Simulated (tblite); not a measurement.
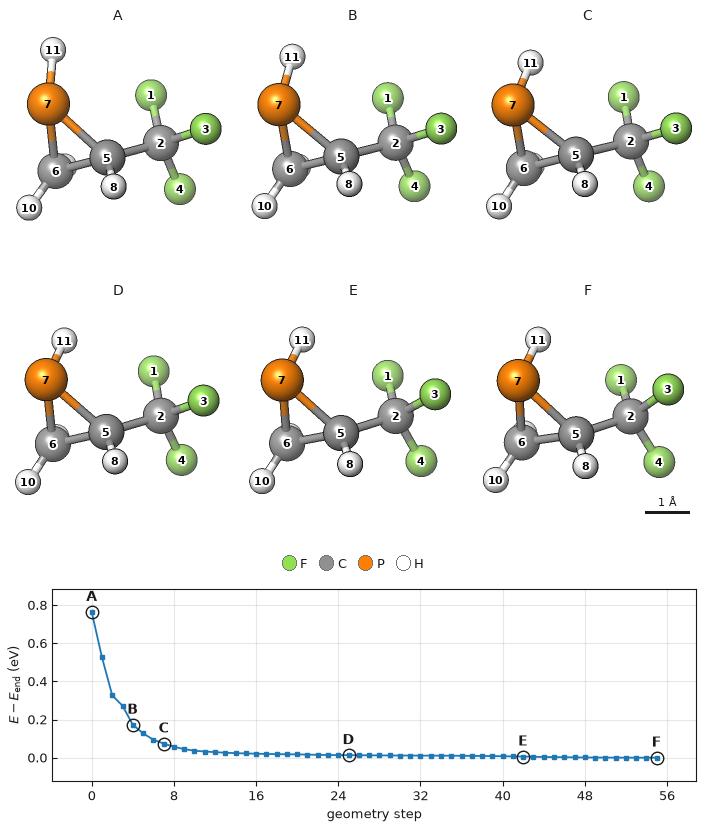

Frames of a relaxation of C₃H₄F₃P, marked on the history of the run. The picture is a ball-and-stick view, seen face on.

Theory: GFN2-xTB geometry optimisation, gas phase in tblite. 

### Describe the path.

Over 55 geometry steps the energy falls by 0.763 eV. The largest move after the best rigid fit is that of an H atom, 0.49 Å. Largest moves by element: H 0.49 Å, F 0.37 Å, P 0.19 Å, C 0.12 Å. Near-neighbour distances that change, for instance: C–F 1.390 → 1.343 Å, H–P 1.439 → 1.399 Å, C–H 1.121 → 1.086 Å, C–C 1.542 → 1.507 Å. Bond angles that change, for instance: C–P–H 120.2° → 95.0°, C–P–H 116.4° → 94.9°, C–C–C 110.4° → 118.5°. Among other motions, torsion angles change about C–C by about 25°. From step 0 to 4: an H atom moves most (0.19 Å), energy −0.591 eV. From step 4 to 7: an H atom moves most (0.16 Å), energy −0.098 eV. From step 7 to 25: an H atom moves most (0.14 Å), energy −0.061 eV. From step 25 to 42: F atoms move most (0.16 Å), energy −0.007 eV. From step 42 to 55: F atoms move most (0.13 Å), energy −0.006 eV.

```csv
step,"E − E(0), eV"
0,0.0000
1,-0.2378
2,-0.4368
3,-0.4913
4,-0.5910
5,-0.6358
6,-0.6692
7,-0.6893
8,-0.7063
9,-0.7186
10,-0.7270
12,-0.7344
15,-0.7412
17,-0.7439
19,-0.7456
22,-0.7484
24,-0.7499
27,-0.7511
29,-0.7518
31,-0.7524
34,-0.7529
36,-0.7535
38,-0.7545
41,-0.7565
43,-0.7587
46,-0.7607
48,-0.7622
50,-0.7629
53,-0.7633
55,-0.7634
```
